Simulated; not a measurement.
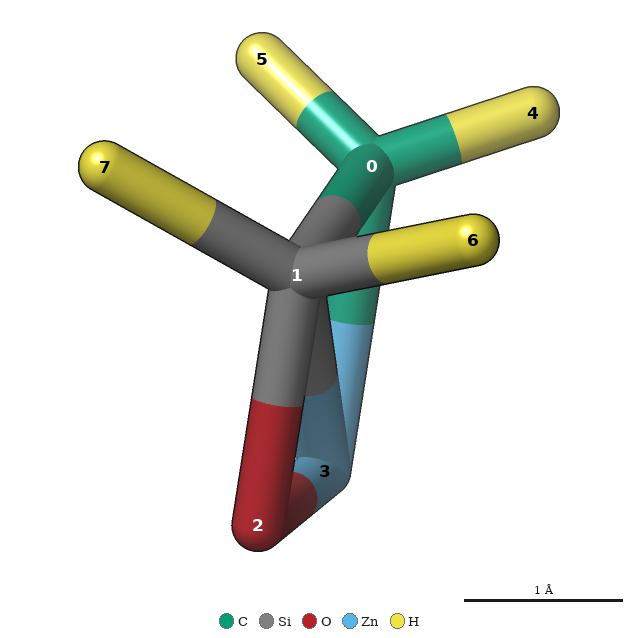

The structure as it stands in the input. Atoms are numbered from 0, in the order of the input.

Input file:

```yaml
crystal:
  periodic: [false, false, false]
  atoms:
    - {symbol: C, position_ang: [-0.638041, 0.810506, -0.259044]}
    - {symbol: Si, position_ang: [0.496783, -0.525605, 0.515067]}
    - {symbol: O, position_ang: [0.849502, -1.460883, -0.789552]}
    - {symbol: Zn, position_ang: [-0.214815, -0.323424, -1.859449]}
    - {symbol: H, position_ang: [-0.258977, 1.830239, -0.319869]}
    - {symbol: H, position_ang: [-1.690643, 0.812594, 0.022513]}
    - {symbol: H, position_ang: [1.700632, 0.119545, 1.112552]}
    - {symbol: H, position_ang: [-0.244441, -1.262951, 1.577782]}
basis:
  gaussian: {orbitals: def2-SVP}
hamiltonian: {xc: {name: PBE}, dispersion: d4}
md: {timestep: 1 fs, n_steps: 30, ensemble: nvt_nose_hoover, temperature: 700, initial_velocities: maxwell_boltzmann, seed: 44}
```

Command:

```sh
dft run in.yaml --threads 4 --pin off --events-out ev --progress --plain --max-ram 10444MiB
```

Output (its end):

```
mean field -59419.13648392 eV, -2183.6129900467 hartree, gradient 1.4e-5 eV, S^2 0.000000; 1 other end points of the search recorded, 0 dependent functions left out
the calculation of the forces begins
reference -59419.13652971 eV, -2183.6129917295 hartree; 31, 31 occupied and 66, 66 virtual orbitals, 1087 factors
md step    30: t =    30.00 fs  T =   398.3 K  F+E_penalty+E_count = -59419.31707682 eV  E_kin = 0.308870 eV  conserved = -59419.01821176 eV  (30 SCF iters, 3 dispersion substeps)
Total energy: -59419.31712261 eV, -2183.6196283962 hartree
Atom 0 at    -0.559304     0.875212    -0.203190 Å, force    -0.354975     0.081479    -0.791392 eV/Å
Atom 1 at     0.464655    -0.553004     0.565031 Å, force     1.320321     0.491117     1.247938 eV/Å
Atom 2 at     0.962751    -1.393266    -0.791327 Å, force    -0.204325    -0.088438    -0.236491 eV/Å
Atom 3 at    -0.245701    -0.339960    -1.894166 Å, force     0.314462     0.035244     0.800860 eV/Å
Atom 4 at    -0.022821     1.833507    -0.490673 Å, force    -0.627535    -0.519020     0.520459 eV/Å
Atom 5 at    -1.659033     0.955295     0.040863 Å, force     0.750823     0.349039    -0.067051 eV/Å
Atom 6 at     1.716072     0.032434     1.477115 Å, force    -1.191416    -0.468215    -1.097629 eV/Å
Atom 7 at    -0.364916    -1.330089     1.587994 Å, force    -0.007356     0.118794    -0.376695 eV/Å
Dipole moment:    -0.476325     0.311705    -0.684241 e Å
```

Self-consistency was reached.

Time and hardware: the calculation behind this (8 atoms in its input) needed 13 s of wall time on 4 threads of AMD EPYC 9R45. The host was shared, so the time is rough. The program was a development build.
